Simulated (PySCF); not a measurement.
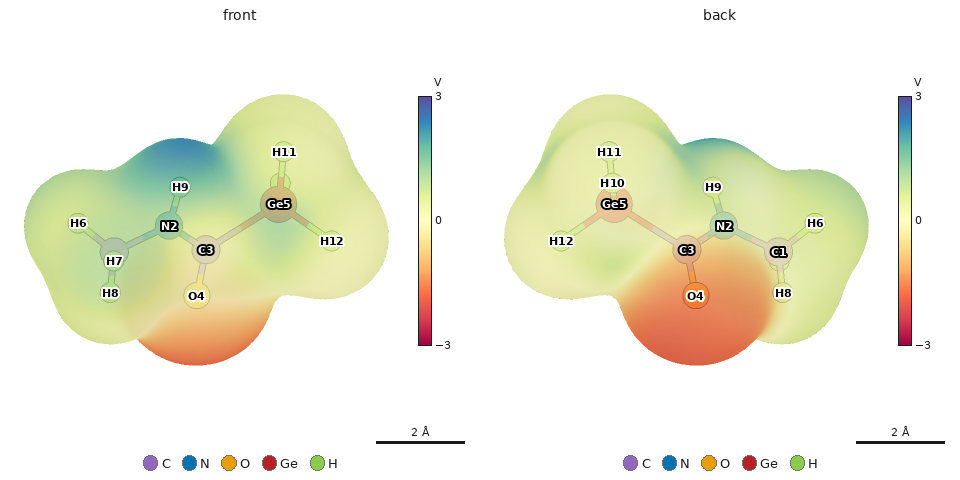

Figure 1: C2H7GeNO (SMILES CN[C](=O)[GeH3]). The molecular electrostatic potential painted on the density surface at 0.002 e/bohr³, seen from the front and from behind; the colour scale runs from red (negative) to blue (positive).

Geometry: GFN2-xTB.

The calculation used PBE0/def2-SVPD, SCF density, gas phase (PySCF 2.14.0).

Input

```
{"job": {"kind": "uv", "xc": "PBE0", "basis": "def2-SVPD", "nstates": 8, "ntriplets": 3}, "charge": 0, "multiplicity": 1}
C     -2.081380     0.106099    -0.176986
N     -0.651670     0.300351    -0.248082
C      0.235125    -0.493257     0.376196
O     -0.075627    -1.446768     1.056257
Ge     2.154358    -0.013520     0.110073
H     -2.496771    -0.072883    -1.170293
H     -2.568042     0.978190     0.263288
H     -2.260170    -0.764148     0.452149
H     -0.307530     1.074379    -0.796707
H      2.878889    -1.078536    -0.643555
H      2.312614     1.271373    -0.662062
H      2.861403     0.138036     1.413695
```

Run with:

```sh
OMP_NUM_THREADS=1 python probes_run.py task.json out
```

**Describe the electrostatic potential map.**

The most negative region (about −1.9 V, or −44 kcal/mol for a unit charge) lies over O4, the most positive (about +2.3 V, or +53 kcal/mol for a unit charge) over H9. O4 is a likely acceptor of a hydrogen bond.

The TDDFT PBE0/def2-SVPD run behind this (12 atoms in its input) took 30 s (wall time) on one thread of Arm Neoverse V1, with a peak memory of 0.69 GiB. The host was shared with other jobs, which can slow a run.
